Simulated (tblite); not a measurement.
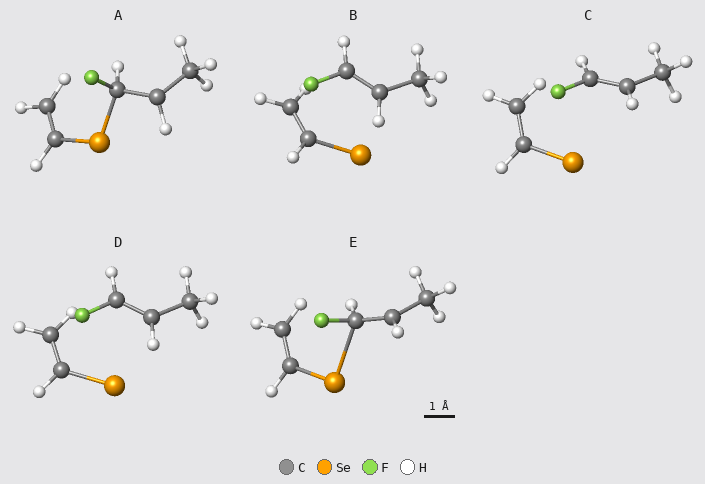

5 geometries from one relaxation of C5H8FSe (multiplicity 2), in shuffled order. A ball-and-stick model, seen at a tilt.

The calculation used GFN2-xTB geometry optimisation, gas phase in tblite 0.8.0. 

### Put them in the order of the run, from the start to the converged end.

A, E, C, D, B. They are steps 0, 29, 57, 111, 167, at +1.415 eV, +0.636 eV, +0.082 eV, +0.021 eV relative to the last. The largest move after the best rigid fit is that of the Se atom, 1.87 Å. Largest moves by element: Se 1.87 Å, H 1.18 Å, C 0.74 Å, F 0.59 Å. Some distances before and after: C–Se 1.964 → 3.839 Å, F–Se 2.737 → 4.199 Å, C–Se 2.784 → 3.470 Å, C–C 1.514 → 1.318 Å. Bonds break: C–Se (1.96 → 3.84 Å). Among the angles between lasting bonds that change: F–C–C 105.9° → 121.9°, C–C–H 114.0° → 126.3°, C–C–C 113.4° → 123.6°. The energy falls by 1.415 eV in 167 geometry steps.

Cost: the GFN2-xTB geometry optimisation behind this (15 atoms in its input) took 1.1 s (wall time) on one thread of Arm Neoverse V1, with a peak memory of 0.18 GiB. The host was shared with other jobs.
